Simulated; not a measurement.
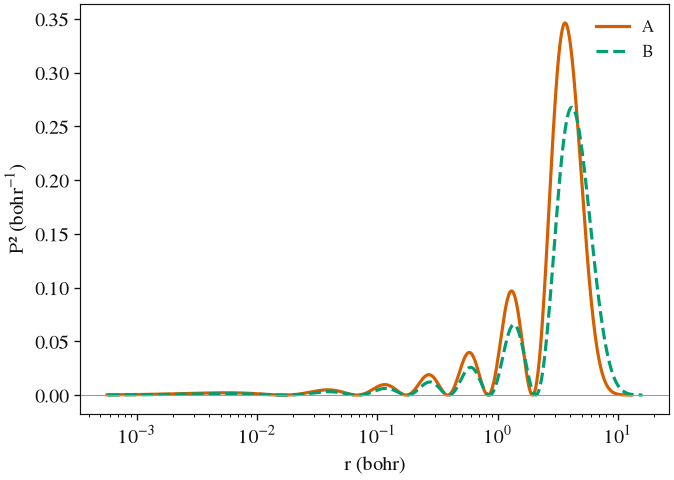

Two nuclei with the same 87 electrons, [Rn] 7s1 (high spin), were computed: Fr; Ra⁺. Level of theory: scalar-relativistic Kohn-Sham, LB94 model potential, spin-polarised, spherical densities, finite nucleus. Computed with the in-house radial solver.

The plot shows P² of the 7s up orbital in both runs (large components where relativistic).

Question: Assign A and B.

Answer: A is Ra⁺ (⟨r⟩ = 4.04 bohr, eigenvalue −11.4 eV); B is Fr (⟨r⟩ = 4.87 bohr, eigenvalue −4.91 eV). The larger nuclear charge pulls the orbital in.

Time and hardware: two timed runs behind this took 1.7 s of wall time each, on one thread (processor not recorded).
